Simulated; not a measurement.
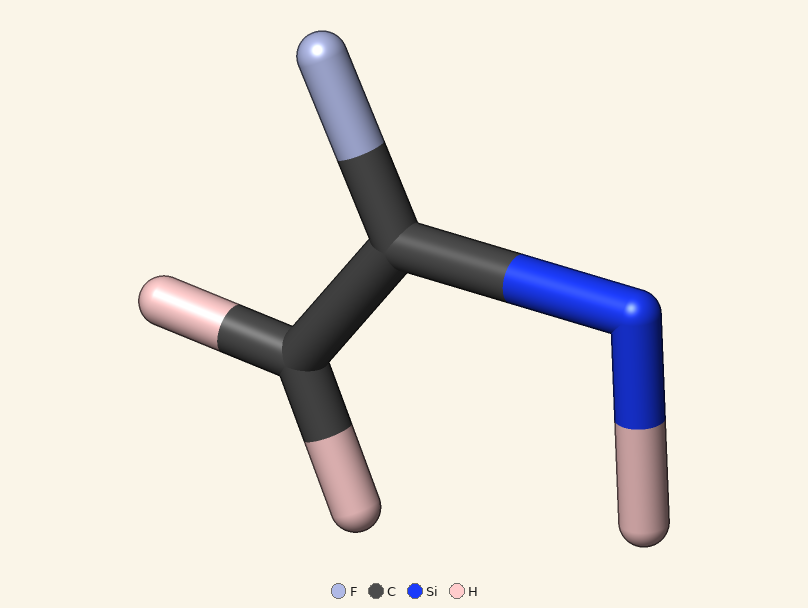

The picture shows a molecular structure as a stick model.

The computed structure is the end point of a PBE0-D4/def2-TZVP optimisation. No frequency run is at hand to confirm it as a minimum.

Question: Give the formula.

Answer: C2H3FSi, 7 atoms: 2 carbon, 3 hydrogen, 1 fluorine and 1 silicon.

Question: How many atoms are distinct by symmetry?

Answer: 7: 1 F, 1 C, 1 Si, 1 C, 1 H, 1 H, 1 H.

Question: What is the point group of this geometry?

Answer: Cs.

Cost: the PBE0-D4/def2-TZVP run behind this (7 atoms in its input) took 30 s on 2 threads of Arm Neoverse V2. The host was shared, so the time is rough. The program was a development build.
